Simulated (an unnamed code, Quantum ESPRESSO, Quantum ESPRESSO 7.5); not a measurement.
**Charging 1T-ZrSSe, 1 layer**

Wanted: the capacitance of 1T-ZrSSe, 1 layer by the effective screening medium.

Calculated with Quantum ESPRESSO 7.5; plane-wave DFT, PBE, GBRV ultrasoft pseudopotentials (geometry by the unnamed code with PAW datasets; geometry under PBE).

## (1) The structure

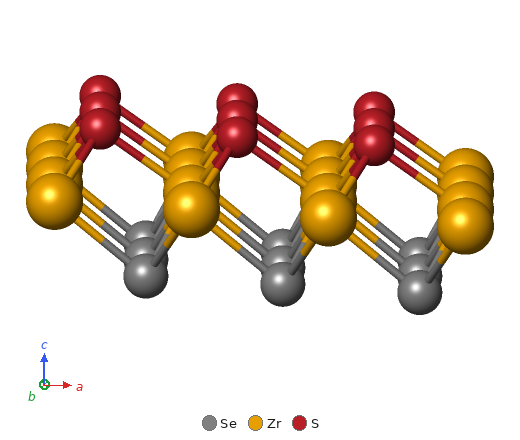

The starting structure, seen nearly edge on (selenium grey, zirconium orange, sulfur red). 3×3×1 cells are drawn. Some periodic images of atoms are drawn too.

The cell holds 3 atoms: 1 Se, 1 Zr and 1 S. Cell: a = 3.740 Å, b = 3.740 Å, c = 19.302 Å, α = 90.0°, β = 90.0°, γ = 120.0°. It derives from ZrSSe. Vacuum lies along c.

This sheet is a model structure: its symmetry is held, and its stability is not tested here.

## (2) Relaxation with the unnamed code

A relaxation in the unnamed code fixes the structure of this slab for the runs on it.

The input, input.yaml:

```yaml
crystal:
  lattice:
    - [3.74, 0.0, 0.0]
    - [-1.87, 3.2389350102, 0.0]
    - [0.0, 0.0, 19.30225778]
  atoms:
    - { symbol: Se, position: [0.6666666667, 0.3333333333, 0.4144592872] }
    - { symbol: Zr, position: [0.0, 0.0, 0.5064009006] }
    - { symbol: S, position: [0.3333333333, 0.6666666667, 0.5855407128] }
kpoints:
  mp_grid: { grid: [12, 12, 1] }
hamiltonian:
  xc: pbe
scf:
  occupations: { method: fermi_dirac, width: 0.05 }
  convergence: { dr2_threshold: 1.0e-08 }
efield:
  axis: 3
  dipole_correction: true
  ramp_position: 0.97
  ramp_width: 0.04
relax:
  f_tol: 0.01
  cell: { fix: [c, alpha, beta] }
output:
  write_potential: true
  write_density: true
  volumetric_format: npy
```

On the command line:

```
dft run input.yaml --threads 4 --pin off --max-ram 8192MiB --backend cpu --events-out ev --progress --plain --runs-dir out
```

Numbers of over 12 decimals in the logs are rounded to 6 here.

The log of the run:

```text
Warning: relax.cell: scf.convergence.dr2_threshold = 1e-8 eV is looser than the 3e-10 eV advised for a relaxation that steers and ends on the stress (1e-10 eV for each atom of the cell: 3). What an SCF threshold leaves in a stress goes as its square root, and in the free energy as the threshold itself, and one threshold admits the most on a small cell: [figures from the program's tests cut] Set scf.convergence.dr2_threshold to 3e-10 eV or tighter. The threshold is an SCF's pass mark: one that does not reach it within its budget of iterations ends unconverged, or closes short of it on a stop that the run arms, and scf.convergence.dr2_threshold's page says what that costs each kind of run
Engine: dft, aarch64-unknown-linux-gnu
Pseudopotentials: kind: paw
Pseudopotential: Se, paw, valence charge 16, recommended cutoff 420 eV (normal), Se.paw
Pseudopotential: Zr, paw, valence charge 12, recommended cutoff 420 eV (normal), Zr.paw
Pseudopotential: S, paw, valence charge 6, recommended cutoff 420 eV (normal), S.paw
Functional definition: PBE
  parameter kappa = 0.804
  parameter beta = 0.066725
  exchange = pbe_x(kappa = kappa, mu = beta*pi^2/3)
  correlation = pbe_c(beta = beta)
Crystal: 3 atoms, lattice volume = 233.820 Å³
Basis set: ecut = 420 eV, 4613 PW (Γ), exchange–correlation on 50×50×270 points (8 copies of the dense FFT grid, shifted against one another)
Bands: 21, of which v1, the nominal top of the filled ones, is band 17 counted from 1 (16 counted from 0)
Symmetry: 6 space group operations
Space group: P3m1 (ITA 156), of the structure as read, at distance tolerance 6.2e-5 Å
k-points: 19 of 144 (time reversal used)
Non-local potential: Se, projectors of the file, l = 0: 2, l = 1: 2, l = 2: 3, l = 3: 1
Non-local potential: Zr, projectors of the file, l = 0: 3, l = 1: 2, l = 2: 2, l = 3: 2
Non-local potential: S, projectors of the file, l = 0: 2, l = 1: 2, l = 2: 2
PAW form: soft (Blöchl's): semilocal exchange-correlation on the pseudo side does not see the compensation charge
PAW one-centre angular grid: Se, 590 points (default); XC on 64 Gauss nodes
PAW one-centre angular grid: Zr, 590 points (default); XC on 64 Gauss nodes
PAW one-centre angular grid: S, 110 points (default); XC on 64 Gauss nodes
Initial density: superposition of atomic densities (neutral atoms: chi_scale 0, normalization atom), corrected by the library's trained network
Initial wavefunctions: pseudopotential atomic-orbital guess
Functional: x = pbe(κ = 0.804, μ = 0.219515), c = pbe(β = 0.066725)
SCF iter   1: F=—  HF=-10559.178547 eV  |F-HF|=—  |Δ(HF+E_count)|=         —  Δρ=1.28e-3  dr2=3.18e-2  ethr=1.77e-3  p=-0.018 e·Å  D=-1.36e-2 V/Å  ΔV_dip=0.26 eV  dr2_dipole=8.04e-3  V_vac-E_F(+/−)=5.63/5.37 eV  ⟨swp⟩=7.2  Hψ=1985  notcnv=0
efield: sawtooth ramp at fractional position 0.9700 (set: `efield.ramp_position`, or a place that a band, a saddle search or an elastic batch's reference lends), width 0.0400; the density the first Hamiltonian is built on has a dipole p = -0.018 e·Å; the dipole correction subtracts the counter field D = -1.36e-2 V/Å, which shifts the + side's vacuum level by +0.26 eV against the − side's; the planar-averaged density in the ramp window peaks in size at 2.7e-5 e/Å³
preconditioner: auto → Resta (q_TF=auto, 1.978 Å⁻¹)  ε∞=2.8  [insulator: Δε(μ)=0.385 eV  Ē_g=7.172 eV  σ=0.050 eV  W_gap=0.95  n_scr=30 (ndim 8)  ℏωp=9.7 eV  f_vac=0.652  D(μ)=0.04/eV (n_scr^D=0)  ε∞_Penn≈2.8  vacuum switching on, ρ_ref=3.7e-3 e/Å³]
SCF iter   2: F=—  HF=-10559.179760 eV  |F-HF|=—  |Δ(HF+E_count)|=   1.21e-3  Δρ=1.61e-3  dr2=3.90e-2  ethr=9.35e-5  p=0.008 e·Å  D=6.10e-3 V/Å  ΔV_dip=-0.12 eV  dr2_dipole=1.09e-2  V_vac-E_F(+/−)=5.48/5.60 eV  ⟨swp⟩=2.7  Hψ=749  notcnv=0
SCF iter   3: F=—  HF=-10559.175337 eV  |F-HF|=—  |Δ(HF+E_count)|=   4.42e-3  Δρ=3.53e-4  dr2=5.12e-4  ethr=9.35e-5  p=-0.007 e·Å  D=-5.39e-3 V/Å  ΔV_dip=0.10 eV  dr2_dipole=2.74e-5  V_vac-E_F(+/−)=5.60/5.49 eV  ⟨swp⟩=2.0  Hψ=534  notcnv=0
SCF iter   4: F=—  HF=-10559.175982 eV  |F-HF|=—  |Δ(HF+E_count)|=   6.45e-4  Δρ=1.86e-4  dr2=2.25e-4  ethr=1.51e-6  p=-0.007 e·Å  D=-5.31e-3 V/Å  ΔV_dip=0.10 eV  dr2_dipole=2.77e-7  V_vac-E_F(+/−)=5.63/5.53 eV  ⟨swp⟩=2.2  Hψ=581  notcnv=0
SCF iter   5: F=—  HF=-10559.176031 eV  |F-HF|=—  |Δ(HF+E_count)|=   4.96e-5  Δρ=5.57e-5  dr2=1.74e-5  ethr=6.63e-7  p=-0.007 e·Å  D=-5.22e-3 V/Å  ΔV_dip=0.10 eV  dr2_dipole=5.87e-8  V_vac-E_F(+/−)=5.64/5.53 eV  ⟨swp⟩=2.0  Hψ=514  notcnv=0
SCF iter   6: F=—  HF=-10559.176055 eV  |F-HF|=—  |Δ(HF+E_count)|=   2.41e-5  Δρ=1.99e-5  dr2=1.68e-6  ethr=5.12e-8  p=-0.007 e·Å  D=-5.27e-3 V/Å  ΔV_dip=0.10 eV  dr2_dipole=3.03e-8  V_vac-E_F(+/−)=5.64/5.54 eV  ⟨swp⟩=2.0  Hψ=508  notcnv=0
SCF iter   7: F=—  HF=-10559.176101 eV  |F-HF|=—  |Δ(HF+E_count)|=   4.62e-5  Δρ=4.19e-6  dr2=6.06e-8  ethr=4.95e-9  p=-0.007 e·Å  D=-5.30e-3 V/Å  ΔV_dip=0.10 eV  dr2_dipole=1.24e-10  V_vac-E_F(+/−)=5.65/5.54 eV  ⟨swp⟩=2.0  Hψ=541  notcnv=0
SCF iter   8: F=-10559.176102 eV  HF=-10559.176102 eV  |F-HF|=3.95e-9  |Δ(HF+E_count)|=   1.60e-7  Δρ=8.93e-7  dr2=2.96e-9  ethr=2.94e-11  p=-0.007 e·Å  D=-5.30e-3 V/Å  ΔV_dip=0.10 eV  dr2_dipole=3.72e-10  V_vac-E_F(+/−)=5.65/5.55 eV  ⟨swp⟩=9.3  Hψ=2634  notcnv=0
SCF 1 converged in 8 iterations: F = -10559.176102 eV  dr2 = 2.96e-9
  greatest PAW one-centre occupation: 1.000 electrons in one spin orbital (limit 2), on the Se atom at site 0 (counted from 0), in its partial waves of l = 2
relax step   1: F+E_penalty+E_count = -10559.17610164 eV  Δ(F+E_penalty+E_count) = +0.000e0 eV  max|allowed force component| = 1.317e0 eV/Å  Δτ_max = 0.0000 Å  P = -1.885 GPa  Ω = 233.820 Å³  fix = [c, alpha, beta]  reactions: c -2.953 GPa  (8 SCF iters, accepted)
Crystal: 3 atoms, lattice volume = 232.484 Å³
Basis set: ecut = 420 eV, 4601 PW (Γ), exchange–correlation on 50×50×270 points (8 copies of the dense FFT grid, shifted against one another)
Initial density: handed on by an earlier stage of this run
Initial wavefunctions: those handed on with the density
iter 1 solved again at ethr=7.79e-4 eV; its pass at ethr=3.10e-3 eV (dr2=2.65e-1 eV) is discarded
SCF iter   1: F=—  HF=-10559.376801 eV  |F-HF|=—  |Δ(HF+E_count)|=         —  Δρ=5.82e-3  dr2=2.89e-1  ethr=7.79e-4  p=-0.007 e·Å  D=-5.32e-3 V/Å  ΔV_dip=0.10 eV  dr2_dipole=4.80e-4  V_vac-E_F(+/−)=5.75/5.64 eV  ⟨swp⟩=1.1  Hψ=2481  notcnv=0
[...]
SCF iter   6: F=—  HF=-10559.359544 eV  |F-HF|=—  |Δ(HF+E_count)|=   1.88e-5  Δρ=2.53e-5  dr2=1.81e-6  ethr=6.02e-8  p=0.003 e·Å  D=2.04e-3 V/Å  ΔV_dip=-0.04 eV  dr2_dipole=1.10e-7  V_vac-E_F(+/−)=5.52/5.56 eV  ⟨swp⟩=2.0  Hψ=550  notcnv=0
SCF iter   7: F=—  HF=-10559.359590 eV  |F-HF|=—  |Δ(HF+E_count)|=   4.64e-5  Δρ=5.51e-6  dr2=1.86e-7  ethr=5.32e-9  p=0.003 e·Å  D=1.94e-3 V/Å  ΔV_dip=-0.04 eV  dr2_dipole=1.97e-9  V_vac-E_F(+/−)=5.52/5.55 eV  ⟨swp⟩=2.2  Hψ=562  notcnv=0
SCF iter   8: F=—  HF=-10559.359590 eV  |F-HF|=—  |Δ(HF+E_count)|=   8.89e-8  Δρ=1.94e-6  dr2=1.72e-8  ethr=5.47e-10  p=0.003 e·Å  D=1.94e-3 V/Å  ΔV_dip=-0.04 eV  dr2_dipole=2.40e-10  V_vac-E_F(+/−)=5.52/5.55 eV  ⟨swp⟩=2.3  Hψ=599  notcnv=0
SCF iter   9: F=-10559.359590 eV  HF=-10559.359590 eV  |F-HF|=1.22e-10  |Δ(HF+E_count)|=   2.26e-8  Δρ=4.66e-7  dr2=1.35e-9  ethr=2.94e-11  p=0.003 e·Å  D=1.93e-3 V/Å  ΔV_dip=-0.04 eV  dr2_dipole=9.68e-11  V_vac-E_F(+/−)=5.52/5.55 eV  ⟨swp⟩=9.1  Hψ=2496  notcnv=0
SCF 3 converged in 9 iterations: F = -10559.359590 eV  dr2 = 1.35e-9
relax step   3: F+E_penalty+E_count = -10559.35959012 eV  Δ(F+E_penalty+E_count) = -4.150e-2 eV  max|allowed force component| = 6.170e-2 eV/Å  Δτ_max = 0.0610 Å  P = -0.117 GPa  Ω = 234.520 Å³  energy of the carried Pulay correction = -1.815e-5 eV  fix = [c, alpha, beta]  reactions: c -0.114 GPa  (9 SCF iters, accepted)
[...]
relax step   4: F+E_penalty+E_count = -10559.36000205 eV  Δ(F+E_penalty+E_count) = -4.119e-4 eV  max|allowed force component| = 3.259e-3 eV/Å  Δτ_max = 0.0036 Å  P = -0.009 GPa  Ω = 234.030 Å³  energy of the carried Pulay correction = -5.443e-6 eV  fix = [c, alpha, beta]  reactions: c -0.006 GPa  (6 SCF iters, accepted)
Basis set: ecut = 420 eV, 4613 PW (Γ), exchange–correlation on 54×54×270 points (8 copies of the dense FFT grid, shifted against one another)
Initial wavefunctions: pseudopotential atomic-orbital guess (no wavefunctions were taken with the density)
iter 1 solved again at ethr=6.08e-8 eV; its pass at ethr=3.10e-3 eV (dr2=2.07e-5 eV) is discarded
SCF iter   1: F=—  HF=-10559.359535 eV  |F-HF|=—  |Δ(HF+E_count)|=         —  Δρ=3.28e-5  dr2=6.06e-8  ethr=6.08e-8  p=0.003 e·Å  D=2.32e-3 V/Å  ΔV_dip=-0.04 eV  dr2_dipole=3.13e-10  V_vac-E_F(+/−)=5.50/5.55 eV  ⟨swp⟩=4.8  Hψ=3435  notcnv=0
efield: sawtooth ramp at fractional position 0.9700 (set: `efield.ramp_position`, or a place that a band, a saddle search or an elastic batch's reference lends), width 0.0400; the density the first Hamiltonian is built on has a dipole p = 0.003 e·Å; the dipole correction subtracts the counter field D = 2.32e-3 V/Å, which shifts the + side's vacuum level by -0.04 eV against the − side's; the planar-averaged density in the ramp window peaks in size at 7.2e-6 e/Å³
preconditioner: auto → Resta (q_TF=auto, 1.978 Å⁻¹)  ε∞=2.7  [insulator: Δε(μ)=0.737 eV  Ē_g=7.510 eV  σ=0.050 eV  W_gap=1.00  n_scr=30 (ndim 8)  ℏωp=9.7 eV  f_vac=0.665  D(μ)=0.00/eV (n_scr^D=0)  ε∞_Penn≈2.7  vacuum switching on, ρ_ref=4.1e-3 e/Å³]
SCF iter   2: F=—  HF=-10559.359838 eV  |F-HF|=—  |Δ(HF+E_count)|=   3.03e-4  Δρ=1.64e-5  dr2=1.59e-8  ethr=1.78e-10  p=0.003 e·Å  D=2.33e-3 V/Å  ΔV_dip=-0.04 eV  dr2_dipole=1.52e-11  V_vac-E_F(+/−)=5.50/5.55 eV  ⟨swp⟩=3.2  Hψ=762  notcnv=0
SCF iter   3: F=—  HF=-10559.360006 eV  |F-HF|=—  |Δ(HF+E_count)|=   1.68e-4  Δρ=8.16e-7  dr2=2.69e-9  ethr=2.94e-11  p=0.003 e·Å  D=2.33e-3 V/Å  ΔV_dip=-0.04 eV  dr2_dipole=1.02e-11  V_vac-E_F(+/−)=5.50/5.55 eV  ⟨swp⟩=13.6  Hψ=3100  notcnv=0
SCF iter   4: F=-10559.360007 eV  HF=-10559.360007 eV  |F-HF|=9.75e-10  |Δ(HF+E_count)|=   4.69e-7  Δρ=1.75e-7  dr2=2.89e-10  ethr=7.92e-12  p=0.003 e·Å  D=2.33e-3 V/Å  ΔV_dip=-0.04 eV  dr2_dipole=1.14e-13  V_vac-E_F(+/−)=5.50/5.55 eV  ⟨swp⟩=6.0  Hψ=2310  notcnv=0
SCF 5 converged in 4 iterations: F = -10559.360007 eV  dr2 = 2.89e-10
relax step   5: F+E_penalty+E_count = -10559.36000676 eV  Δ(F+E_penalty+E_count) = -4.717e-6 eV  max|allowed force component| = 3.263e-3 eV/Å  Δτ_max = 0.0000 Å  P = -0.008 GPa  Ω = 234.030 Å³  fix = [c, alpha, beta]  reactions: c -0.005 GPa  stress off target by 9.99e-3 GPa on what of the cell is left free  SCF on the basis re-selected at this cell (its energy is not comparable with the rows above)  (4 SCF iters)
basis re-selected at this cell: Δ(F+E_penalty+E_count) = -4.717e-6 eV, ΔP = +0.001 GPa vs the last step (what re-selecting the basis moved, of the pressure what is left beyond the Pulay correction that the steps carried, after the strain that the cell walked since its last selection, with what the two solves' SCF thresholds leave and, on support functions, any second-order correction that the steps lacked; it is no measure of the basis error at this ecutwfc). The dense FFT grid was sized anew with the basis: this SCF ran on 27×27×135 points, the steps before it on 25×25×135, so part of this shift can come from that change (see relax.cell in the input reference). [rest of the remark cut]
SCF converged after 4 iterations
Free energy (F): -10559.360007 eV
Harris-Foulkes:  -10559.360007 eV  (|F-HF|=9.75e-10)
Internal energy: -10559.359980 eV  (E = F + TS)
E sigma→0 (E₀):  -10559.359994 eV
Entropy (-TS):   -0.000027 eV (-0.009 meV/atom)
Fermi energy:    -1.225477 eV
Dipole field:    D = 0.002331 V/Å  (p = 0.003015 e·Å, saw-weighted, corrected)
Work function:   Φ+ = 5.5043 eV   Φ− = 5.5493 eV
Levels:          The Fermi level and band energies are counted from a zero that moves with the ramp; work functions are not
--- Per-component energies (eV) ---
  E_band       = -857.794554
  E_kinetic    = 557.361379
  E_local      = -19983.579671  (includes V_loc(G=0)·N_el)
  E_nonlocal   = -489.744182
  E_hartree    = 9650.045290
  E_xc         = -363.544906
  E_vxc        = -377.119288  (∫ρ·V_xc dr)
  E_paw        = -5464.566007  (= ΣΔE_a)
  E_vpaw       = 135.178296  (= ΣTr[D̂ρ^β])
  E_aug_tail   = -0.000570  (compensation charges beyond the density's cutoff)
  E_efield     = 0.000004  (sawtooth field / dipole correction)
  E_vefield    = 0.016530  (∫n·V_field dr)
  E_ewald      = 5534.668683
  E_smearing   = -0.000027  (= −TS)
  E_closure    = -0.000000  (closes the sum)
  Σ components = -10559.360007   (vs F -10559.360007, Δ=0.00e0)
--- Forces (eV/Å), atoms counted from 1 ---
  atom   1  Se     0.00000000    -0.00000000     0.00198492
  atom   2  Zr    -0.00000000     0.00000000     0.00127826
  atom   3  S      0.00000000     0.00000000    -0.00326267
  max |Σ_I F_I| component: 5.18e-7 eV/Å
--- Stress (GPa, compression-positive) ---
       -0.009994       0.000000      -0.000000
        0.000000      -0.009994       0.000000
       -0.000000       0.000000      -0.005389
  P = ⅓ Tr σ = -0.0085 GPa (-0.085 kbar)
--- Band table (eV; the first three rows and the last of 19) ---
  k-point 0: bands = [... 13 lower, -4.4024, -2.6787, -1.5679, -1.5679, -0.3045, -0.3045, 0.4959, 3.1562]
  k-point 1: bands = [... 13 lower, -4.3675, -2.5405, -2.0754, -1.7969, -0.2267, -0.0396, 0.6291, 2.7494]
  k-point 2: bands = [... 13 lower, -4.2841, -3.0928, -2.2610, -2.1753, -0.3039, 0.4282, 0.8959, 2.3466]
  k-point 18: bands = [... 13 lower, -4.8499, -3.7260, -3.5228, -3.4567, 0.4060, 0.9183, 1.1957, 2.9931]
--- Relaxed structure (4 steps of the walk, 4 accepted, 1 SCFs on fresh bases) ---
  F+E_penalty+E_count = -10559.36000676 eV   max|allowed force component| = 3.263e-3 eV/Å   (the final SCF, on the basis selected at the relaxed cell)
  cell:  # Å, volume = 234.0299 Å³
    - [3.741677, 0.0, 0]
    - [-1.870838, 3.240387, 0]
    - [0, 0, 19.30225778]
  atoms:
    - { symbol: Se, position: [0.666667, 0.333333, 0.421557] }
    - { symbol: Zr, position: [0, 0, 0.506466] }
    - { symbol: S, position: [0.333333, 0.666667, 0.578377] }
```

Run time: 12 s. Hardware: 4 threads of Arm Neoverse V1, shared host; peak memory 0.56 GiB; 45 s of CPU time.

Relaxation path:

```tsv
step	energy less that of the first step (eV)	largest force component (eV/Å)	pressure (GPa)	volume (Å³)
1	0.0000	1.3172	-1.89	233.82
2	-0.1420	0.6964	1.10	232.48
3	-0.1835	0.0617	-0.12	234.52
4	-0.1839	0.0033	-0.01	234.03
5*	-0.1839	0.0033	-0.01	234.03
```

Relaxation steps marked * repeat the geometry before them on a plane-wave basis chosen anew for their cell, so energy and pressure can jump there.

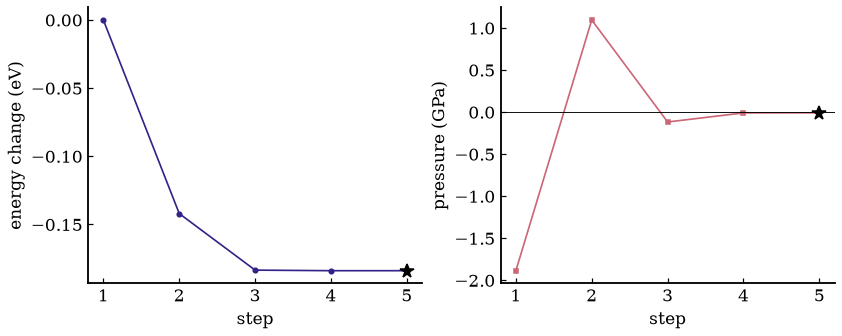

Energy and pressure along the relaxation. Stars mark steps on a basis chosen anew.

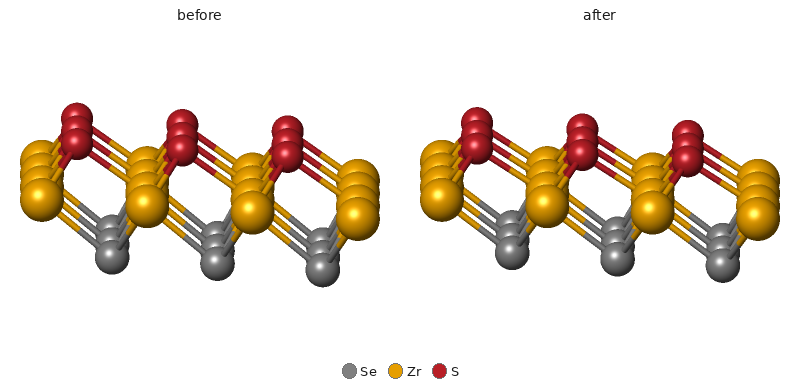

Before and after, at one scale.

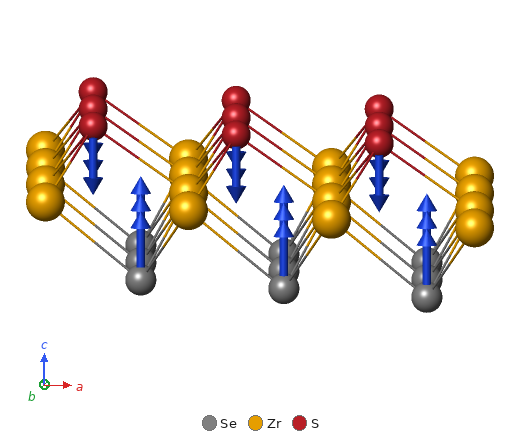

Displacements in the relaxation, exaggerated, measured against the changing cell; the longest in the cell stands for 0.14 Å. 3×3×1 cells are drawn. Some periodic images of atoms are drawn too.

```tsv
cell as run	before	after	change
a (Å)	3.740	3.742	+0.0 %
b (Å)	3.740	3.742	+0.0 %
```

The atoms that moved most (Å, along periodic axes as changes of fractional coordinates times the final cell, across vacuum about the mean position):

```tsv
atom	dx	dy	dz	length
S3	0.000	0.000	-0.138	0.138
Se1	0.000	0.000	0.137	0.137
```

Final coordinates:

```xyz
3
Lattice="3.7417 0.0000 0.0000 -1.8708 3.2404 0.0000 0.0000 0.0000 19.3023" Properties=species:S:1:pos:R:3
Se    1.8708    1.0801    8.1370
Zr    0.0000    0.0000    9.7759
S     0.0000    2.1603   11.1640
```

Read from the output:

| Item | Value |
| --- | --- |
| free energy | -10559.3600 eV |
| Fermi energy | -1.225 eV |
| gap by band count | 0.7373 eV |
| symmetry operations | 6 |
| dipole along the normal | 0.003015 e·Å |
| vacuum level at the upper face over a Fermi level inside the gap | 5.504 eV |
| vacuum level at the lower face over a Fermi level inside the gap | 5.549 eV |

[end of part 1 of 4]

[Logs are printed without paths, hosts, clocks, repeated set-up lines and the standing remarks that a program may print on its own settings, such as how far it seeks lower states.]

[Hosts, paths, dates, database ids (printed as entryN), source tags and the programs' standing remarks are cut or masked in the printed files.]

[Maps of the electrostatic potential energy from the unnamed code leave out the sawtooth potential of an applied field or a dipole correction, so their vacuum need not be flat; planar profiles and work functions include it.]
